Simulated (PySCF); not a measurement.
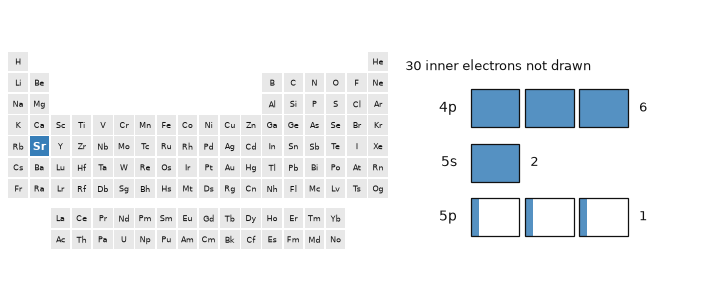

Left, the place of strontium in the periodic table; right, the outer shells of the nominal configuration: a box for each of the 2l + 1 orbitals, shaded by the share of the shell that is filled, with the electron count at the right.

**Run report: Sr⁻, atomic calculation**

- system: Sr⁻, configuration 1s2 2s2 2p6 3s2 3p6 3d10 4s2 4p6 5s2 5p1, multiplicity 2.
- method: unrestricted HF, def2-QZVPPD plus 2 even-tempered diffuse shells per l with ECP28, scalar-relativistic core potential (PySCF)

**Input**
```python
from pyscf import gto, scf, dft, mp, cc
import basis_set_exchange as bse
txt = bse.get_basis("def2-QZVPPD", elements=["Sr"], fmt="nwchem", header=False, augment_diffuse=2)
cut = txt.index("\nECP")
mol = gto.M(atom="Sr 0 0 0", charge=-1, spin=1, symmetry="D2h",
            basis=gto.basis.parse(txt[:cut]),
            ecp={"Sr": gto.basis.parse_ecp(txt[cut:])})
mf = scf.UHF(mol)
mf.irrep_nelec = {'Ag': (2, 2), 'B1u': (1, 1), 'B2u': (2, 1), 'B3u': (1, 1)}
mf.kernel()
```

The script is an equivalent of what the driver set up; the driver started from orbitals of its own, so the log can be shorter than this script's would be, and it computed the properties (radii, ⟨L²⟩, response) afterwards. It held the occupations shell by shell, which the script's counts by irreducible representation don't always enforce.

Hardware: 2 threads of AMD EPYC, 54 GiB of memory available, shared host.

Launched within a batch (the task file carries these settings):
```bash
OMP_NUM_THREADS=2 python <driver script> TASK.json OUT
```

**Output (extracts)**
```
damping factor = 0
level_shift factor = 0
DIIS = <class 'pyscf.scf.diis.CDIIS'>
diis_start_cycle = 1
diis_space = 10
diis_damp = 0
SCF conv_tol = 1e-09
SCF conv_tol_grad = None
number electrons alpha = 6  beta = 5
cycle= 1 E= -30.3417618463321  delta_E= -0.000116  |g|= 0.00248  |ddm|= 0.0176
cycle= 2 E= -30.3418049519929  delta_E= -4.31e-05  |g|= 0.00185  |ddm|= 0.0127
cycle= 3 E= -30.3418556970682  delta_E= -5.07e-05  |g|= 0.00126  |ddm|= 0.0316
cycle= 4 E= -30.3419066503201  delta_E= -5.1e-05  |g|= 0.000719  |ddm|= 0.0716
cycle= 5 E= -30.3419354225457  delta_E= -2.88e-05  |g|= 0.000496  |ddm|= 0.0711
cycle= 6 E= -30.3419523617656  delta_E= -1.69e-05  |g|= 0.000413  |ddm|= 0.0572
cycle= 7 E= -30.34198604459  delta_E= -3.37e-05  |g|= 0.000262  |ddm|= 0.157
cycle= 8 E= -30.3420029848187  delta_E= -1.69e-05  |g|= 0.000175  |ddm|= 0.146
cycle= 9 E= -30.342006314184  delta_E= -3.33e-06  |g|= 0.000113  |ddm|= 0.0567
cycle= 10 E= -30.3420073982924  delta_E= -1.08e-06  |g|= 3.16e-05  |ddm|= 0.0343
cycle= 11 E= -30.3420074896544  delta_E= -9.14e-08  |g|= 1.19e-05  |ddm|= 0.0082
cycle= 12 E= -30.3420075095931  delta_E= -1.99e-08  |g|= 4.28e-06  |ddm|= 0.00539
cycle= 13 E= -30.3420075110906  delta_E= -1.5e-09  |g|= 1.07e-06  |ddm|= 0.00173
cycle= 14 E= -30.3420075111019  delta_E= -1.13e-11  |g|= 4.13e-07  |ddm|= 5.48e-05
converged SCF energy = -30.3420075111019  <S^2> = 0.78111147  2S+1 = 2.0308732
```

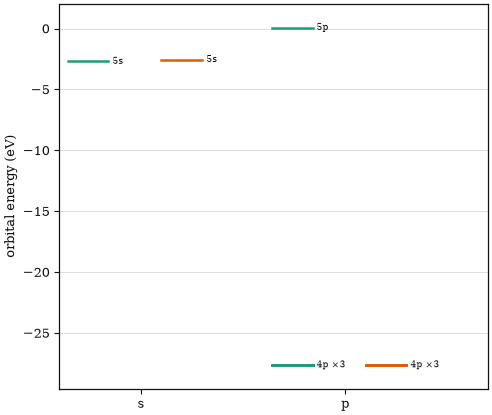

Orbital energies of the mean field, from the top down to −27.6 eV, by angular momentum, α spin at the left of each column and β at the right; ×n counts the orbitals under one label. The highest filled orbital is 5p α at 0.0817 eV, the lowest empty one d α at 1.29 eV. A filled level above zero isn't a property of the atom (see the remarks).

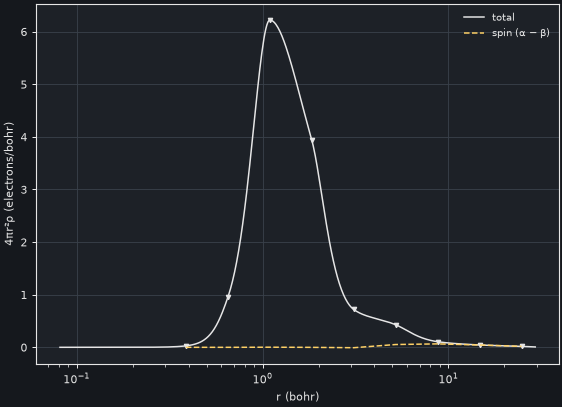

Spherically averaged radial density 4πr²ρ of the mean field (valence electrons alone, under a core potential) and its spin part; markers are the stored points, which are sparse, and the line is a monotone interpolation between them. The largest stored value is 6.22 electrons/bohr at r = 1.1 bohr. Root-mean-square radii of the shells: 4s 1.46, 4p 1.69, 5s 5.15, 5p 15.5 bohr. That of 5p is set by the basis, since the level lies above zero.

**Summary**

| quantity | value |
| --- | --- |
| outcome | converged; a filled orbital lies above zero |
| total energy (valence electrons, under a core potential) | −30.342008 hartree |
| ⟨S²⟩ | 0.781 |
| ⟨L²⟩ | 2.08 |
| SCF iterations | 14 |
| wall time | 0.82 s (CPU time 1.6 s) |

**Remarks**

The highest filled orbital (5p, 0.0817 eV) lies above zero. Hartree–Fock in this basis doesn't bind the extra electron, and only the finite basis holds it.
